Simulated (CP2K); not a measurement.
# GFN2-xTB run of CH3BOS (SMILES OB1CS1)

Aim: the vertical ionisation energy of CH3BOS at GFN2-xTB, from 2 runs. 

The results are computed with CP2K 2026.2.

4 further runs of the same task are left out: 1 that didn't finish, 3 set aside as unsound or not needed.

## (1) The system as given

CH3BOS: 7 atoms, total charge 0, spin state singlet. As SMILES, `OB1CS1`. The shape is that of a GFN2-xTB optimisation. This is one conformer, not always the lowest.

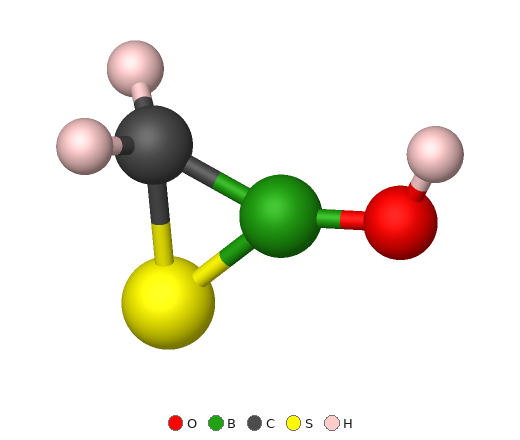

Viewed from a chosen angle; oxygen red, boron green, carbon dark grey, sulfur yellow, hydrogen pink.

## (2) A single-point energy at GFN2-xTB

Input file mol.inp:

```
&GLOBAL
   PROJECT mol
   RUN_TYPE ENERGY
   PRINT_LEVEL MEDIUM
&END GLOBAL
&FORCE_EVAL
   METHOD QS
   &DFT
      &QS
         METHOD XTB
         EPS_DEFAULT 1.0E-10
         &XTB
            GFN_TYPE TBLITE
            &TBLITE
               METHOD GFN2
            &END TBLITE
            CHECK_ATOMIC_CHARGES F
         &END XTB
      &END QS
      &POISSON
         PERIODIC NONE
         POISSON_SOLVER ANALYTIC
      &END POISSON
      &SCF
         SCF_GUESS ATOMIC
         EPS_SCF 1.0E-07
         MAX_SCF 150
         ADDED_MOS 8
         &DIAGONALIZATION
            ALGORITHM STANDARD
         &END DIAGONALIZATION
         &MIXING
            METHOD DIRECT_P_MIXING
            ALPHA 0.4
         &END MIXING
         &SMEAR ON
            METHOD FERMI_DIRAC
            ELECTRONIC_TEMPERATURE [K] 300
         &END SMEAR
      &END SCF
      # extra output
      &PRINT
         &MOMENTS
            PERIODIC F
            REFERENCE COM
            MAX_MOMENT 1
         &END MOMENTS
         &MO ON
            ENERGIES T
            OCCUPATION_NUMBERS T
            NDIGITS 6
            &EACH
               QS_SCF 0
            &END EACH
            ADD_LAST NUMERIC
         &END MO
         &HIRSHFELD OFF
         &END HIRSHFELD
      &END PRINT
   &END DFT
   # atoms, cell and kinds
   &SUBSYS
      # box in angstrom
      &CELL
         ABC 13.1 13.3 12.7
         PERIODIC NONE
      &END CELL
      &COORD
         UNIT bohr
         O     -2.5509791     1.2814611    -1.9080187
         B     -0.8378857    -0.1371752    -0.7652635
         C      1.3805772    -0.4158342     1.0983277
         S      0.2024842    -3.2747820    -0.6094934
         H     -2.6199541     3.0513597    -1.5389363
         H      1.1157699    -0.5531795     3.1227535
         H      3.3100065     0.0481502     0.6006494
      &END COORD
      &TOPOLOGY
         &CENTER_COORDINATES
         &END CENTER_COORDINATES
      &END TOPOLOGY
   &END SUBSYS
&END FORCE_EVAL
```

Started as:

```
OMP_NUM_THREADS=1 cp2k.psmp -i mol.inp -o mol.out
```

What it wrote:

```text
CP2K| version string:                                       CP2K version 2026.2
[...]
 GLOBAL| Method name                                                        CP2K
[...]
 GLOBAL| Run type                                                         ENERGY
[...]
                             - Atoms:                                          7
[...]
                             - Spherical basis functions:                     24
[...]
 Number of electrons:                                                         22
[...]
  *** SCF run converged in    18 steps ***
[...]
  Fermi energy:                                                -0.23599018951434
[...]
 TB_DIPOLE| Moment [Debye]         -0.32825769       3.18991485       0.47895855
 TB_DIPOLE| Derivative [a.u.]       0.00000000       0.00000000       0.00000000
[...]
 ENERGY| Total FORCE_EVAL ( QS ) energy [hartree]            -12.233649527252867
[...]
```

It took 0.3 s on 1 thread of Arm Neoverse V1, shared host.

## (3) The doublet cation

Input file mol.inp:

```
&FORCE_EVAL
  METHOD QS
  &DFT
    CHARGE 1
    MULTIPLICITY 2
    LSD T
    &QS
      METHOD XTB
      EPS_DEFAULT 1.0E-10
      &XTB
        GFN_TYPE TBLITE
        &TBLITE
          METHOD GFN2
        &END TBLITE
        CHECK_ATOMIC_CHARGES F
      &END XTB
    &END QS
    &POISSON
      PERIODIC NONE
      POISSON_SOLVER ANALYTIC
    &END POISSON
    &SCF
      SCF_GUESS ATOMIC
      EPS_SCF 1.0E-07
      MAX_SCF 150
      ADDED_MOS 4
      &DIAGONALIZATION
        ALGORITHM STANDARD
      &END DIAGONALIZATION
      &MIXING
        METHOD DIRECT_P_MIXING
        ALPHA 0.4
      &END MIXING
      &SMEAR ON
        METHOD FERMI_DIRAC
        ELECTRONIC_TEMPERATURE [K] 300
      &END SMEAR
    &END SCF
    &PRINT
      &MOMENTS
        PERIODIC F
        REFERENCE COM
        MAX_MOMENT 1
      &END MOMENTS
      &MO ON
        ENERGIES T
        OCCUPATION_NUMBERS T
        NDIGITS 6
        &EACH
          QS_SCF 0
        &END EACH
        ADD_LAST NUMERIC
      &END MO
      &HIRSHFELD OFF
      &END HIRSHFELD
    &END PRINT
  &END DFT
  &SUBSYS
    &CELL
      ABC 13.1 13.3 12.7
      PERIODIC NONE
    &END CELL
    &COORD
      UNIT bohr
      O     -2.5509791     1.2814611    -1.9080187
      B     -0.8378857    -0.1371752    -0.7652635
      C      1.3805772    -0.4158342     1.0983277
      S      0.2024842    -3.2747820    -0.6094934
      H     -2.6199541     3.0513597    -1.5389363
      H      1.1157699    -0.5531795     3.1227535
      H      3.3100065     0.0481502     0.6006494
    &END COORD
    &TOPOLOGY
      &CENTER_COORDINATES
      &END CENTER_COORDINATES
    &END TOPOLOGY
  &END SUBSYS
&END FORCE_EVAL
&GLOBAL
  PROJECT_NAME mol
  RUN_TYPE ENERGY
  PRINT_LEVEL MEDIUM
&END GLOBAL
```

Started as:

```
OMP_NUM_THREADS=1 cp2k.psmp -i mol.inp -o mol.out
```

What it wrote:

```text
CP2K| version string:                                       CP2K version 2026.2
[...]
 GLOBAL| Method name                                                        CP2K
[...]
 GLOBAL| Run type                                                         ENERGY
[...]
                             - Atoms:                                          7
[...]
                             - Spherical basis functions:                     24
[...]
 Number of electrons:                                                         11
[...]
  *** SCF run converged in    18 steps ***
[...]
  Fermi energy:                                                -0.62052658331957
[...]
 TB_DIPOLE| Moment [Debye]          0.99343300       1.48375091       1.22134335
 TB_DIPOLE| Derivative [a.u.]       0.00000000       0.00000000       0.00000000
[...]
 ENERGY| Total FORCE_EVAL ( QS ) energy [hartree]            -11.738997189226501
[...]
```

It took 0.31 s on 1 thread of Arm Neoverse V1, shared host.

## (4) What came out

Level: GFN2-xTB.

| quantity | value |
| --- | --- |
| singlet CH3BOS: total energy | -12.23365 Eh |
| singlet CH3BOS: dipole moment (from atomic charges alone) | 3.24 D |
| singlet CH3BOS: HOMO energy | -10.11 eV |
| singlet CH3BOS: LUMO energy | -5.52 eV |
| singlet CH3BOS: HOMO–LUMO gap | 4.58 eV |
| doublet cation: total energy | -11.73900 Eh |
| doublet cation: HOMO energy (highest over α and β) | -17.05 eV |
| doublet cation: LUMO energy (lowest over α and β) | -16.72 eV |
| vertical ionisation energy (to the doublet cation) | 13.460 eV |

What this shows: Removing an electron at fixed nuclei costs 13.46 eV (310 kcal/mol). No empirical shift is applied, and without it xTB methods put this difference several eV too high. The dipole (singlet CH3BOS) comes from point charges on the atoms alone, without atomic dipoles, so it is partial.
